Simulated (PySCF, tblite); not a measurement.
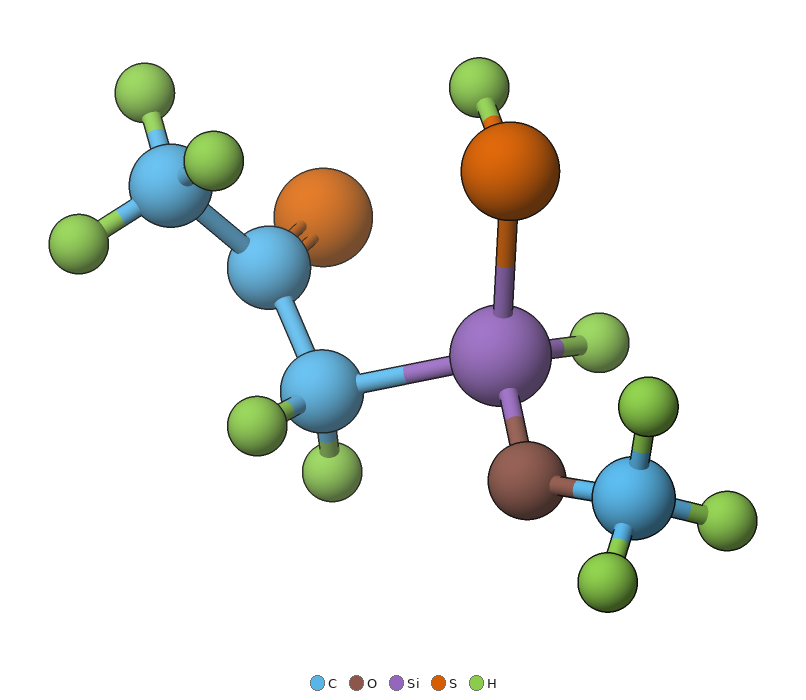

Ball-and-stick drawing of a structure. Multiple sticks mark multiple bonds (one Kekulé form).

Computed geometry: GFN2-xTB optimisation. A GFN2-xTB frequency run at this geometry shows a minimum.

Describe the molecule.

The molecule is C₄H₁₀OS₂Si. Its SMILES string is `CO[Si@H](S)CC(C)=S`. It has no ring. Among its groups: Si–H bond, Si–O bond. This geometry has C1 symmetry. Coordination: 3 C tetrahedral; 1 O bent; 1 Si tetrahedral; 1 S bent; 1 C trigonal planar.

The parts below concern this one geometry. Atoms keep their numbers from picture to picture.

Shape

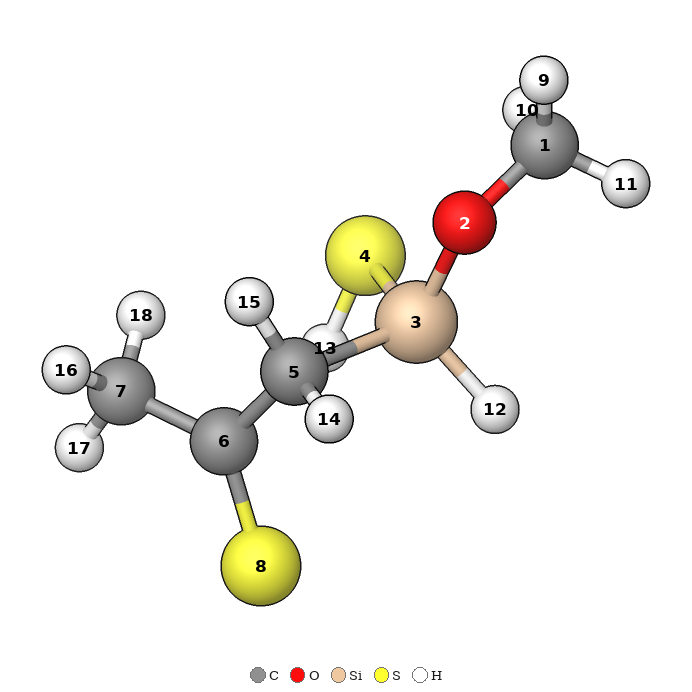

A GFN2-xTB frequency run at this geometry shows a minimum.

What are the angles O2–C1–H10, O2–Si3–S4, Si3–S4–H13, Si3–C5–H14, S4–Si3–C5, S4–Si3–H12, C5–Si3–H12, C5–C6–C7, C5–C6–S8, C6–C5–H14, C6–C7–H17, C7–C6–S8?

```tsv
angle	degrees
O2–C1–H10	110.6
O2–Si3–S4	108.1
Si3–S4–H13	96.9
Si3–C5–H14	106.2
S4–Si3–C5	112.2
S4–Si3–H12	106.9
C5–Si3–H12	112.6
C5–C6–C7	117.3
C5–C6–S8	121.2
C6–C5–H14	110.6
C6–C7–H17	111.0
C7–C6–S8	121.3
```

Electronic properties

A GFN2-xTB frequency run at this geometry shows a minimum. Level of theory: PBE0/pcSseg-1, gas phase (PySCF 2.14.0).

Question: Give the HOMO–LUMO gap at this level.

Answer: 4.40 eV.

Question: What is the dipole moment?

Answer: 2.52 D.

Question: Give the HOMO energy (Kohn–Sham orbital) at this level.

Answer: −6.32 eV.

NMR shielding

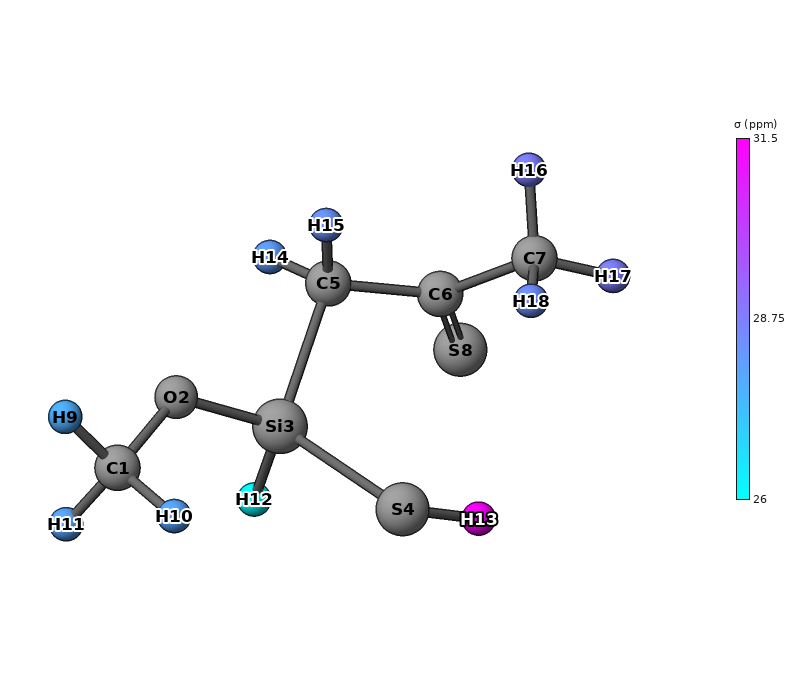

Atoms are coloured by their isotropic NMR shieldings (H only, the others grey). A GFN2-xTB frequency run at this geometry shows a minimum. Level of theory: GIAO PBE0/pcSseg-1 NMR shielding, non-relativistic, gas phase (PySCF 2.14.0).

Question: Which H atom is the most shielded (lowest chemical shift)?

Answer: H13 (31.48 ppm).

Question: Which H atom is the least shielded (highest chemical shift)?

Answer: H12 (26.09 ppm).

Question: How wide is the range of H shifts?

Answer: 5.39 ppm.

List the isotropic NMR shieldings of the H atoms.

```csv
atom,σ (ppm)
H9,27.72
H10,27.92
H11,27.92
H12,26.09
H13,31.48
H14,28.09
H15,28.30
H16,28.72
H17,28.73
H18,28.42
```

Charges

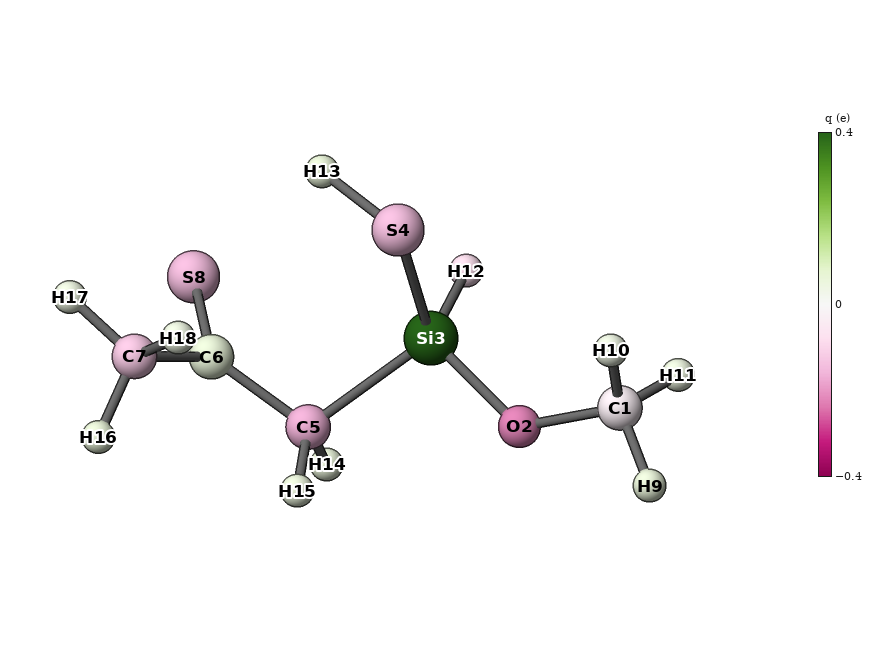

Atoms are coloured by their Hirshfeld charges. A GFN2-xTB frequency run at this geometry shows a minimum. Method: PBE0/pcSseg-1, gas phase (PySCF 2.14.0).

Question: Which atom carries the highest charge (most positive or least negative)?

Answer: Si3 (0.40 e).

Question: And the lowest?

Answer: O2 (−0.22 e).

Give the Hirshfeld charges atom by atom.

| atom | value (e) |
| --- | --- |
| C1 | −0.03 |
| O2 | −0.22 |
| Si3 | 0.40 |
| S4 | −0.14 |
| C5 | −0.16 |
| C6 | 0.06 |
| C7 | −0.12 |
| S8 | −0.15 |
| H9 | 0.05 |
| H10 | 0.04 |
| H11 | 0.05 |
| H12 | −0.08 |
| H13 | 0.06 |
| H14 | 0.05 |
| H15 | 0.05 |
| H16 | 0.06 |
| H17 | 0.04 |
| H18 | 0.04 |

Quadrupole coupling

A GFN2-xTB frequency run at this geometry shows a minimum. Electric field gradients from the ground-state density, PBE0/pcSseg-1 (PySCF 2.14.0), non-relativistic apart from any core potentials.

Give the largest field-gradient component, the quadrupole coupling constant and the asymmetry for 17O at O2 (Q = −25.6 mb), 33S at S4 (Q = −67.81 mb), 33S at S8 (Q = −67.81 mb).

```json
{"atom": "O2", "V_zz (a.u.)": "1.693", "e²qQ/h (MHz)": "−10.18", "η": "0.37"}
{"atom": "S4", "V_zz (a.u.)": "−2.005", "e²qQ/h (MHz)": "31.9", "η": "0.82"}
{"atom": "S8", "V_zz (a.u.)": "−2.828", "e²qQ/h (MHz)": "45.1", "η": "0.11"}
```

The geometry is semi-empirical. Around Si such bond lengths and angles can be off by a tenth of an ångström or more and by several degrees, and values that hang on the shape move with them.

Wall time with 18 atoms in the input: PBE0/pcSseg-1 NMR shielding in PySCF, 53 s, on one thread of Intel Xeon Platinum 8488C. Time covers all that its run computed. The hosts were shared with other jobs.
